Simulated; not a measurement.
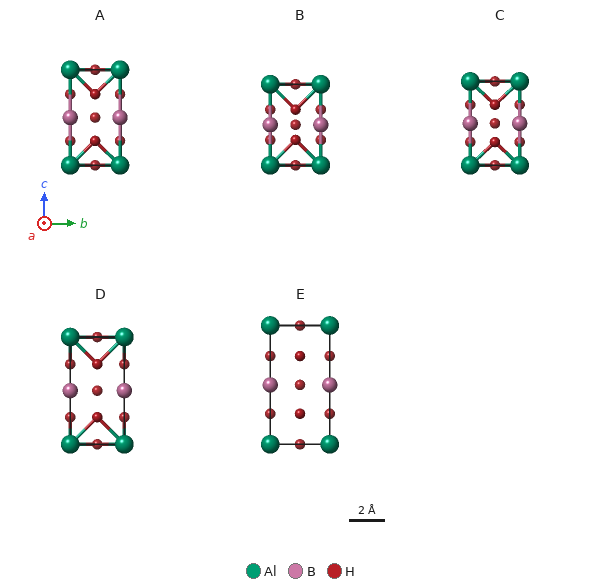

5 geometries from one relaxation of crystalline AlBH6 (built on the AlSiNi6-123 type type), in shuffled order. The picture is a ball-and-stick view of the cell of the calculation, seen along the a axis.

Theory: DFT, PBEsol, plane waves, PAW. (plane-wave cutoff 420 eV; k-point mesh 6 × 6 × 4; occupations fermi dirac; smearing width 0.03 eV; no spin polarisation; cell and atoms relaxed; force threshold 0.01 eV/Å; at most 120 steps)

Order the frames from highest to lowest energy.

E, D, A, C, B. They are steps 0, 2, 4, 6, 15, at +675 meV per atom, +323 meV per atom, +111 meV per atom, +26.1 meV per atom relative to the last. The energy falls by 675 meV per atom in 12 accepted moves (15 points after the start). Largest force component: 0.18 eV/Å at the start, 0.00013 eV/Å at the end. Pressure: −21.63 GPa at the start and −0.01 GPa at the end. The line search rejected the trial step at point 10 of the run, counted from 0. The SCF was repeated twice at an unchanged geometry on a basis and grid sized afresh for the cell, which shifted the energy by 1.6 meV per atom at most. The largest moves relative to the cell, 0.26 Å, are those of H atoms. B and Al stay in place. The volume changes by −50.7 %, with a = b 3.404 → 2.893 Å (−15.0 %), c 6.795 → 4.636 Å (−31.8 %). Among the contacts that change: Al–B 3.397 → 2.318 Å, Al–H 2.438 → 2.047 Å, Al–H 2.407 → 2.046 Å. New near contacts form, among them: Al–B (3.40 → 2.32 Å). The space group stays P4/mmm (No. 123).

The PBEsol relaxation behind this (8 atoms in its input) took 8.5 s on 4 threads of Arm Neoverse V1, with a peak memory of 0.36 GiB. Launch command: `dft run input.yaml --threads 4 --pin off --max-ram 4608MiB --backend cpu --events-out ev --progress --plain --runs-dir out`. The host was shared, and the program was a development build.
